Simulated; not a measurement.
# Simulated STM of Cu(110)-(1x2)-F, hollow site, part 3 of 3

Aim: Tersoff-Hamann images and vacuum spectra of Cu(110)-(1x2)-F, hollow site.

Plane-wave DFT, PBE, built-in PAW (the session's first sound run).

So far. Step 2 (Relaxing the slab): The work function of the upper face is 5.15 eV. Step 3 (Images and spectra): Over the biases and setpoints the corrugation runs from 0.033 to 0.67 Å.

**5. A changed input**

Level of this step: plane-wave DFT, PBE, built-in PAW; Tersoff-Hamann images.

Another changed input: it repeats the earlier run that gave the images with scf.n_extra_bands from 23 to 2, scf.eigensolver.kind to davidson and basis.precision to f64; its output block differs too.

input.yaml

```yaml
crystal:
  lattice:
    - [7.22, 0.0, 0.0]
    - [0.0, 2.5526554801, 0.0]
    - [0.0, 0.0, 22.6053109602]
  atoms:
    - { symbol: Cu, position: [0.0, 0.0, 0.3760178312] }
    - { symbol: Cu, position: [0.5, 0.0, 0.3760178312] }
    - { symbol: Cu, position: [0.25, 0.5, 0.4324792416] }
    - { symbol: Cu, position: [0.75, 0.5, 0.4324792416] }
    - { symbol: Cu, position: [-0.00958761, 0.0, 0.4908584267] }
    - { symbol: Cu, position: [0.50958761, 0.0, 0.4908584267] }
    - { symbol: Cu, position: [0.25, 0.5, 0.5399077957] }
    - { symbol: Cu, position: [0.75, 0.5, 0.5545893432] }
    - { symbol: Cu, position: [0.0121592149, 0.0, 0.6034426743] }
    - { symbol: Cu, position: [0.4878407851, 0.0, 0.6034426743] }
    - { symbol: F, position: [0.25, 0.5, 0.64076094] }
kpoints:
  mp_grid: { grid: [8, 24, 1] }
hamiltonian:
  xc: pbe
scf:
  occupations: { method: fermi_dirac, width: 0.05 }
  convergence: { dr2_threshold: 1.0e-09 }
  n_extra_bands: 2
  eigensolver: { kind: davidson }
efield:
  axis: 3
  dipole_correction: true
  ramp_position: 0.97
  ramp_width: 0.06
output:
  band_densities: [{ e_range: [-0.5, 0] }, { e_range: [0, 0.5] }]
  write_potential: true
  write_density: true
  volumetric_format: npy
basis:
  ecutwfc: "600 eV"
  precision: f64
```

The run is started by

```bash
$ dft run input.yaml --threads 4 --pin off --max-ram 6144MiB --backend cpu --events-out ev --progress --plain --runs-dir out
```

Numbers of over 12 decimals in the logs are rounded to 6 here.

Log:

```text
[...]
Crystal: 11 atoms, lattice volume = 416.620 Å³
Basis set: ecut = 600 eV, 13893 PW (Γ)
Bands: 101, of which v1, the nominal top of the filled ones, is band 99 counted from 1 (98 counted from 0)
Symmetry: 4 space group operations
[...]
k-points: 65 of 192
[...]
SCF iter   1: F=—  HF=-67056.284478 eV  |F-HF|=—  |Δ(HF+E_count)|=         —  Δρ=2.87e-3  dr2=8.93e-2  ethr=1.77e-3  p=-0.070 e·Å  D=-3.04e-2 V/Å  ΔV_dip=0.69 eV  dr2_dipole=3.05e-3  V_vac-E_F(+/−)=4.98/4.29 eV  ⟨swp⟩=12.6  Hψ=30167  notcnv=4
[...]
SCF iter   4: F=—  HF=-67056.291388 eV  |F-HF|=—  |Δ(HF+E_count)|=   9.50e-3  Δρ=7.89e-4  dr2=1.81e-3  ethr=1.06e-6  p=-0.076 e·Å  D=-3.32e-2 V/Å  ΔV_dip=0.75 eV  dr2_dipole=1.79e-6  V_vac-E_F(+/−)=5.14/4.39 eV  ⟨swp⟩=4.4  Hψ=31713  notcnv=0
eigensolver tolerance schedule: the retry pair's looser diagonalisation over-reported the residual by 0.15 of it (diagonalisation noise at 0.16 of the residual, at the tolerance the schedule requests for it); recorded, not acted on — ethr = c·dr2/N_el stays at c = 1.0e-1
SCF iter   5: F=—  HF=-67056.291166 eV  |F-HF|=—  |Δ(HF+E_count)|=   2.22e-4  Δρ=3.79e-4  dr2=3.29e-4  ethr=9.19e-7  p=-0.077 e·Å  D=-3.33e-2 V/Å  ΔV_dip=0.75 eV  dr2_dipole=5.41e-7  V_vac-E_F(+/−)=5.15/4.39 eV  ⟨swp⟩=4.6  Hψ=18186  notcnv=0
[...]
SCF iter  13: F=-67056.291105 eV  HF=-67056.291105 eV  |F-HF|=4.07e-10  |Δ(HF+E_count)|=   3.11e-9  Δρ=3.14e-7  dr2=4.53e-10  ethr=5.30e-12 (applied; sched 2.08e-12)  p=-0.076 e·Å  D=-3.31e-2 V/Å  ΔV_dip=0.75 eV  dr2_dipole=1.06e-11  V_vac-E_F(+/−)=5.15/4.40 eV  ⟨swp⟩=3.8  Hψ=13287  notcnv=0
SCF 1 converged in 13 iterations: F = -67056.291105 eV  dr2 = 4.53e-10
[...]
NSCF: frozen V_eff on 65 k-points
efield: sawtooth ramp at fractional position 0.9700 (kept from the solve that this one continues, or follows in the run), width 0.0600; the density the first Hamiltonian is built on has a dipole p = -0.076 e·Å; the dipole correction subtracts the counter field D = -3.31e-2 V/Å, which shifts the + side's vacuum level by +0.75 eV against the − side's; the planar-averaged density in the ramp window peaks in size at 2.3e-6 e/Å³
[...]
SCF converged after 13 iterations
Free energy (F): -67056.291105 eV
[...]
Internal energy: -67056.267286 eV  (E = F + TS)
E sigma→0 (E₀):  -67056.279195 eV
Entropy (-TS):   -0.023819 eV (-2.165 meV/atom)
Fermi energy:    1.566321 eV
Dipole field:    D = -0.033130 V/Å  (p = -0.076277 e·Å, saw-weighted, corrected)
Work function:   Φ+ = 5.1453 eV   Φ− = 4.3964 eV
[...]
--- Band table (eV; the first three rows and the last of 65) ---
  k-point 0: bands = [... 95 lower, 0.1745, 0.2146, 0.2633, 0.3634, 0.4578, 0.8129]
  k-point 1: bands = [... 95 lower, 0.1673, 0.2434, 0.3329, 0.3768, 0.4943, 0.9352]
  k-point 2: bands = [... 95 lower, 0.2223, 0.2681, 0.2772, 0.5776, 0.5988, 1.2017]
  k-point 64: bands = [... 95 lower, 1.8306, 1.8491, 1.8680, 3.0993, 3.5394, 3.5675]
--- Band densities, each state counted as filled ---
  window                                       electrons  max residual (eV)  cut levels
  e_range: [-0.5, 0]                            1.531250             5.7e-6           0
  e_range: [0, 0.5]                             1.427083             5.3e-6           0
```

Elapsed: 11 min, on 4 threads of Arm Neoverse V2, shared host; peak memory 4.6 GiB; 44 min of CPU time.

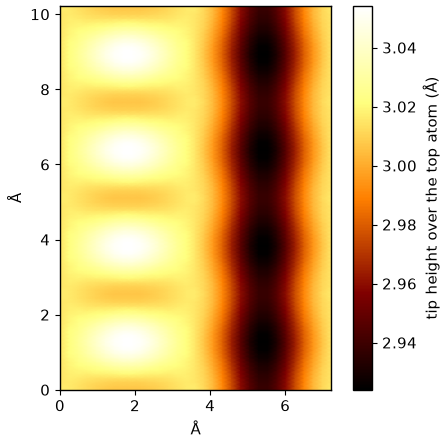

Tip height over the top atom over a1 and a2. Constant current at the density 5.099e-06 e/Å^3, sample bias -0.5 V. The cell is repeated, with its origin at the lower left corner.

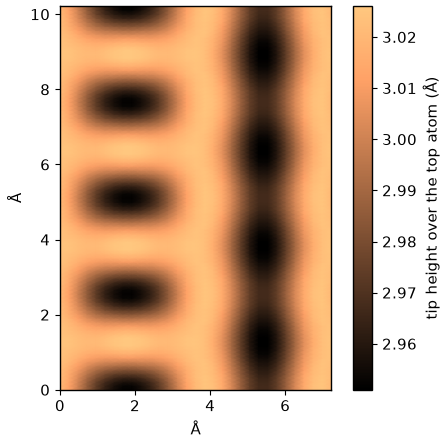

Tip height over the top atom over a1 and a2. Constant current at the density 3.711e-06 e/Å^3, sample bias +0.5 V. The cell is repeated, with its origin at the lower left corner.

```csv
quantity,this run,earlier run,difference
"work function, upper face (eV)",5.145,5.145,-4.5e-5
"work function, lower face (eV)",4.396,4.396,-2.0e-5
dipole along the normal (e·Å),-0.07628,-0.07628,2.5e-6
decay constant at -0.5 V (Å⁻¹),1.292,1.292,-7.7e-7
"corrugation at -0.5 V, setpoint from 3 Å (Å)",0.1321,0.1321,6.5e-7
decay constant at +0.5 V (Å⁻¹),1.298,1.298,-3.4e-6
"corrugation at +0.5 V, setpoint from 3 Å (Å)",0.07722,0.07722,5.9e-7
```

Nothing in the table moves by 0.01 in its unit (for the dipole 0.5 % and 5e-5 e·Å).

**6. What came out**

```json
{
 "work function": "5.15 eV",
 "filled states, sample bias -0.1 V, setpoint the mean density at 3 Å": "corrugation 0.10 Å, highest over F",
 "filled states, sample bias -0.1 V, setpoint the mean density at 4.5 Å": "corrugation 0.074 Å, highest over F",
 "filled states, sample bias -0.5 V, setpoint the mean density at 3 Å": "corrugation 0.13 Å, highest over F",
 "filled states, sample bias -0.5 V, setpoint the mean density at 4.5 Å": "corrugation 0.13 Å, highest over F",
 "filled states, sample bias -1 V, setpoint the mean density at 3 Å": "corrugation 0.11 Å, highest over Cu",
 "filled states, sample bias -1 V, setpoint the mean density at 4.5 Å": "corrugation 0.033 Å, highest 0.7 Å off the nearest upper atom (Cu)",
 "empty states, sample bias +0.1 V, setpoint the mean density at 3 Å": "corrugation 0.18 Å, highest 1.3 Å off the nearest upper atom (F)",
 "empty states, sample bias +0.1 V, setpoint the mean density at 4.5 Å": "corrugation 0.15 Å, highest over F",
 "empty states, sample bias +0.5 V, setpoint the mean density at 3 Å": "corrugation 0.077 Å, highest over F",
 "empty states, sample bias +0.5 V, setpoint the mean density at 4.5 Å": "corrugation 0.068 Å, highest over F",
 "empty states, sample bias +1 V, setpoint the mean density at 3 Å": "corrugation 0.62 Å, highest 1.3 Å off the nearest upper atom (Cu)",
 "empty states, sample bias +1 V, setpoint the mean density at 4.5 Å": "corrugation 0.67 Å, highest 1.3 Å off the nearest upper atom (Cu)"
}
```

What this shows: The bright spots lie over F or, by bias and height, over Cu or, by bias and height, over a point to the side of Cu in the filled states and over a site between the upper atoms or, by bias and height, over F in the empty states, with corrugations from 0.033 to 0.67 Å. Between 3 and 5 Å the density falls as exp(−2κz) with κ from 1.19 to 1.30 Å⁻¹, so the current drops by a factor of 11 to 13 per ångström. Windows of 0.1 eV or less hold few states of the mesh, so their images are sensitive to sampling. The Tersoff-Hamann model takes an s-wave tip and leaves out forces between tip and sample. The in-plane cell was held at the value typed in, not relaxed.

[Logs are printed without paths, hosts, clocks, repeated set-up lines and the standing remarks that a program may print on its own settings, such as how far it seeks lower states.]

[Hosts, paths, dates, database ids (printed as entryN), source tags and the programs' standing remarks are cut or masked in the printed files.]
